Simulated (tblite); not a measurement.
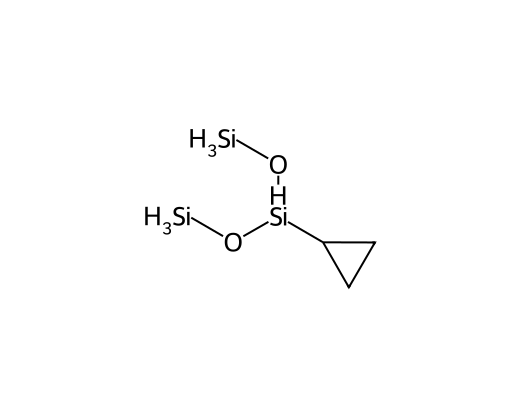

Figure made from data computed with tblite.

2D structure.

### Transcribe the drawing into SMILES.

[SiH3]O[SiH](O[SiH3])C1CC1

### What is the molecular formula?

C3H12O2Si3.

### An optimisation with GFN2-xTB gave a structure of which point group?

C1. Other conformers may differ.

Cost: the GFN2-xTB harmonic vibrations run behind this (20 atoms in its input) took 1.8 s of wall time on one thread of Arm Neoverse N1, with a peak memory of 0.18 GiB. The host was shared with other jobs.
